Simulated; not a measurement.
# Calculations on CH₇BOS

Part 1: Relaxation

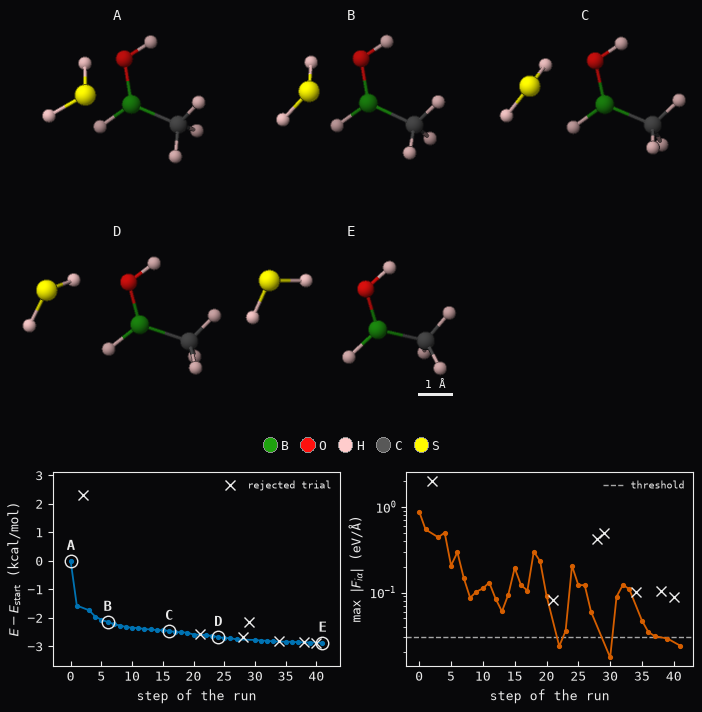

Frames of a relaxation of CH$_{7}$BOS, marked on the history of the run. A ball-and-stick model, seen at a tilt.

The run was meant to prepare an end point of a later path (reaction) calculation, from a guessed geometry; whether the relaxed structure still is that end point isn't judged here.

Computed with RKS BHLYP-D4/6-31G*. Set-up: no spin polarisation; force threshold 0.03 eV/Å; at most 50 steps.

Question: What happens along the run?

Answer: Over 34 accepted moves (41 points after the start) the energy falls by 2.87 kcal/mol. The largest force component goes from 0.88 to 0.024 eV/Å. The line search rejected the trial steps at points 2, 21, 28, 29, 34, 38, 40 of the run, counted from 0. The forces were under the threshold at step 22 (counted from 0), but the run went on from there. The S atom moves most after the best rigid fit: 1.75 Å. By element the largest moves are S 1.75 Å, H 1.24 Å, O 1.04 Å, C 0.68 Å, B 0.58 Å. Among the contacts that change: H–S 1.371 → 1.337 Å, B–O 1.383 → 1.354 Å. Among the angles between lasting bonds that change: B–C–H 112.0° → 109.9°. Among other motions, groups turn about B–C by about 25°. Cost: 2.8 min on 1 thread of Arm Neoverse V1 (shared host), peak memory 0.18 GiB. From step 0 to 6: the S atom moves most (0.40 Å), energy −2.14 kcal/mol. From step 6 to 16: an H atom moves most (0.50 Å), energy −0.32 kcal/mol. From step 16 to 24: the S atom moves most (0.57 Å), energy −0.21 kcal/mol. From step 24 to 41: an H atom moves most (0.52 Å), energy −0.20 kcal/mol.

```
step  E − E(0), kcal/mol  largest force component, eV/Å      note
   0                0.00                         0.8826          
   1               -1.56                         0.5463          
   2                2.30                         2.0375  rejected
   3               -1.73                         0.4422          
   4               -1.95                         0.5026          
   5               -2.06                         0.2070          
   6               -2.14                         0.2959          
   7               -2.21                         0.1479          
   8               -2.26                         0.0870          
   9               -2.31                         0.1026          
  10               -2.34                         0.1117          
  12               -2.39                         0.0848          
  13               -2.40                         0.0602          
  15               -2.43                         0.1943          
  17               -2.49                         0.1056          
  18               -2.50                         0.3013          
  20               -2.58                         0.0918          
  21               -2.57                         0.0808  rejected
  23               -2.63                         0.0356          
  25               -2.70                         0.1223          
  26               -2.70                         0.1220          
  28               -2.66                         0.4247  rejected
  30               -2.77                         0.0174          
  31               -2.79                         0.0894          
  33               -2.82                         0.1097          
  34               -2.82                         0.1010  rejected
  36               -2.84                         0.0345          
  38               -2.84                         0.1030  rejected
  39               -2.86                         0.0290          
  41               -2.87                         0.0239
```

Limits of the set-up: the start holds two separate molecules, 2.2 Å apart at their closest, whose relative position is a soft coordinate.

Part 2: Relaxation

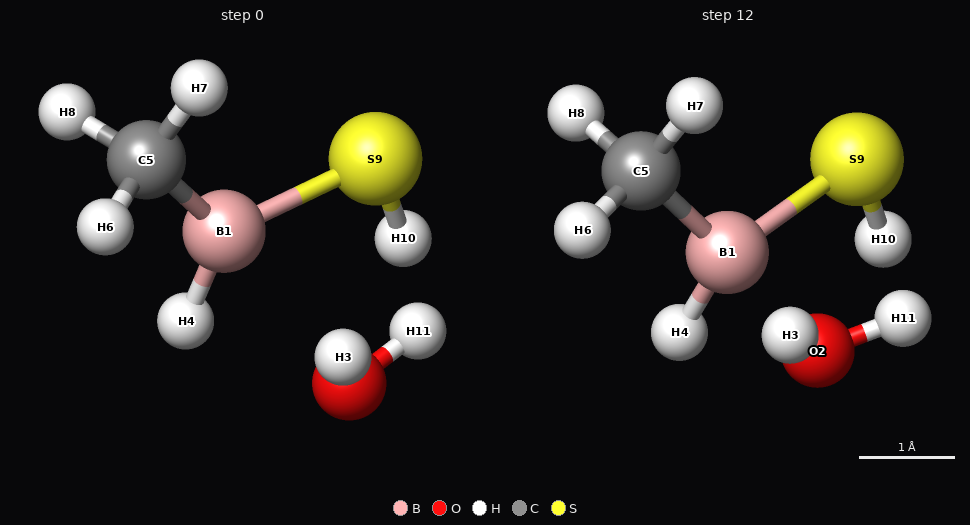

The structure of CH7BOS before (left) and after (right) a relaxation, at one scale.

The picture is a ball-and-stick view, seen from a free direction.

The run was meant to prepare an end point of a later path (reaction) calculation, from a guessed geometry; whether the relaxed structure still is that end point isn't judged here.

Theory: RKS BHLYP-D4/6-31G*. (no spin polarisation; force threshold 0.03 eV/Å; at most 50 steps)

Describe what moved and what it gained.

The largest move after the best rigid fit is that of H3, 0.53 Å. By element the largest moves are H 0.53 Å, O 0.46 Å, B 0.35 Å, C 0.18 Å, S 0.06 Å. Some distances before and after: B1–O2 2.608 → 1.804 Å, B1–C5 1.558 → 1.586 Å, B1–S9 1.866 → 1.883 Å, O2–H11 0.979 → 0.965 Å. Bond angles that change, for instance: H4–B1–C5 123.6° → 119.2°, C5–B1–S9 118.4° → 114.3°, H3–O2–H11 104.3° → 107.3°. The energy falls by 10.8 kJ/mol in 10 accepted moves (12 points after the start). The largest force component goes from 0.99 to 0.027 eV/Å. The line search rejected the trial steps at points 1, 8 of the run, counted from 0.

Limits of the set-up: the start holds two separate molecules, 2.6 Å apart at their closest, whose relative position is a soft coordinate.

Part 3: Path

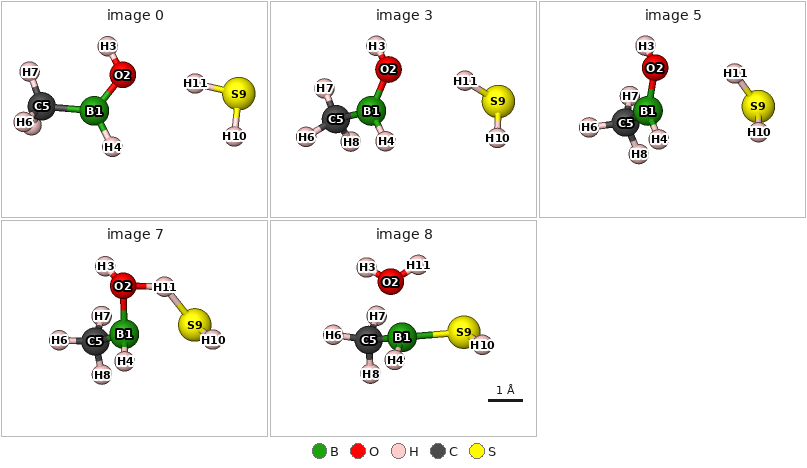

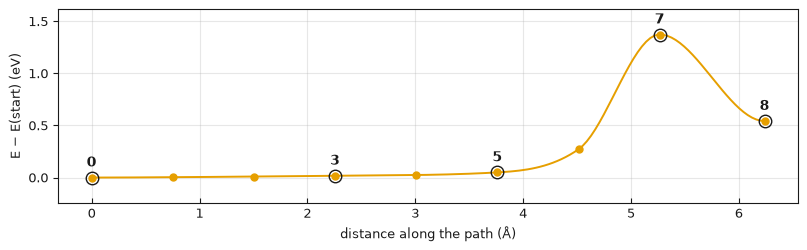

A search for the minimum-energy path of CH₇BOS by the nudged elastic band. Images are numbered from 0 (start) to 8 (end). The picture is a ball-and-stick view, seen face on.

Computed with RKS BHLYP-D4/6-31G*. Run with 7 movable images; climbing image; force threshold 0.05 eV/Å; iteration limit 60; starting path through a guess of the saddle point.

**Read off the barrier and say what moves.**

Breaking: B1–O2 (1.35 → 1.53 at the top → 1.80 Å), S9–H11 (1.34 → 1.58 at the top → 2.58 Å). Forming: B1–S9 (4.30 → 2.16 at the top → 1.88 Å), O2–H11 (2.16 → 1.28 at the top → 0.96 Å). Forward barrier 1.37 eV, backward barrier 0.83 eV, with image 7 at the top; the reaction energy is +0.54 eV. The band converged in 30 iterations, with a climbing image at the top. At the top, the vibrational analysis gives one imaginary mode (1486i cm⁻¹), as a transition state must have.

Cost: 13 min on 1 thread of Arm Neoverse V1, on a shared host, peak memory 0.18 GiB.
